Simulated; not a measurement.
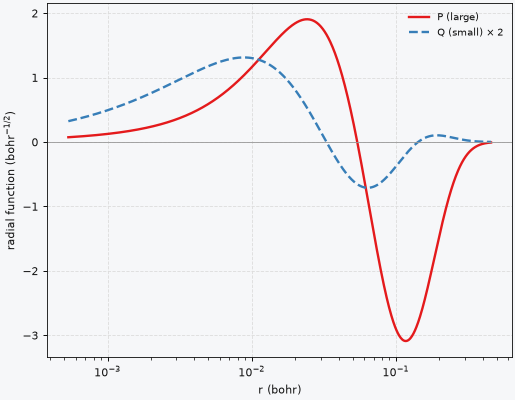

System: Pu⁸⁰⁺ (Z = 94, 14 electrons), configuration [Ne] 3s2 3p2 (3p1/2: 2). Computed with the in-house radial solver: Dirac Kohn-Sham, PBE, spin-unpolarised, spherical densities, point nucleus.

The plot shows the large and small radial components of one occupied spinor.

> Which spinor (n, l, j) is it?

It is 3p1/2. The spinor has κ = 1: the large component has l = 1 and 1 radial node (r = 0.0539 bohr), the small one has l = 0. The small component carries 1.3 % of the norm; ⟨r⟩ = 0.124 bohr and the eigenvalue is −12.02 keV. The nodes of P give n − l − 1 and its extent picks the shell; Q has as many nodes as P for κ < 0 and one more for κ > 0.

The run behind this needed 0.05 s of wall time on one thread (processor not recorded).
